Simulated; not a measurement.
C2H7B···NH3

The calculation's input:

```
crystal:
  periodic: [false, false, false]
  atoms:
    - { symbol: B, position_ang: [-0.013332, -0.124476, -0.00372] }
    - { symbol: H, position_ang: [-0.091214, -0.414584, 1.159916] }
    - { symbol: C, position_ang: [1.408472, -0.132032, -0.684782] }
    - { symbol: H, position_ang: [1.60091, -1.185221, -0.985067] }
    - { symbol: H, position_ang: [1.473533, 0.46419, -1.612179] }
    - { symbol: H, position_ang: [2.243283, 0.139185, -0.015817] }
    - { symbol: C, position_ang: [-1.355668, -0.030244, -0.826621] }
    - { symbol: H, position_ang: [-1.669202, -1.076178, -1.036221] }
    - { symbol: H, position_ang: [-2.198006, 0.410663, -0.264096] }
    - { symbol: H, position_ang: [-1.268552, 0.473555, -1.805327] }
    - { symbol: "N", position_ang: [0.041225, 2.370117, 1.139445] }
    - { symbol: H, position_ang: [0.928741, 2.381578, 0.623186] }
    - { symbol: H, position_ang: [-0.707316, 2.474139, 0.443287] }
    - { symbol: H, position_ang: [-0.054174, 1.411908, 1.543795] }
basis:
  gaussian: { orbitals: "6-31G*" }
hamiltonian:
  xc: pbe
  dispersion: d4
relax:
  f_tol: 0.03
  max_steps: 50
output:
  orbitals: {}
```

Launched as:

```sh
dft run input.yaml --threads 1 --pin off --max-ram 2048MiB --backend cpu --events-out ev --progress --plain --runs-dir out
```

The fields are those of the run's last geometry, not of the input's.

Method: RKS PBE-D4/6-31G*.

**What can the converged electron density and electron localisation function tell about the bonding?**

C–B (1.58 Å): ρ at the midpoint is about 1.4 e/Å³; the ELF peaks at about 1 between the atoms (a shared electron pair).
B–H (1.22 Å): ρ at the midpoint is about 1.2 e/Å³; the ELF climbs to about 1 towards the hydrogen, as it does in any bond to H; an ordinary covalent bond to hydrogen.

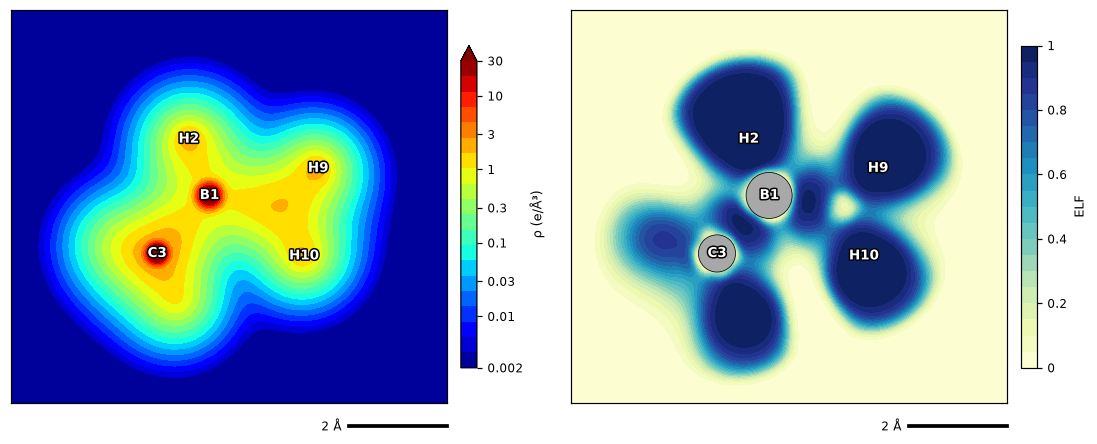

Computed electron density and electron localisation function on the plane of atoms H2, B1 and C3, in this order. Grey discs cover the atomic cores in the ELF map. 

Time and hardware: the PBE-D4/6-31G* relaxation behind this (14 atoms in its input) took 25 s of wall time on one thread of Arm Neoverse V1, with a peak memory of 0.12 GiB. The host was shared, and the program was a development build.
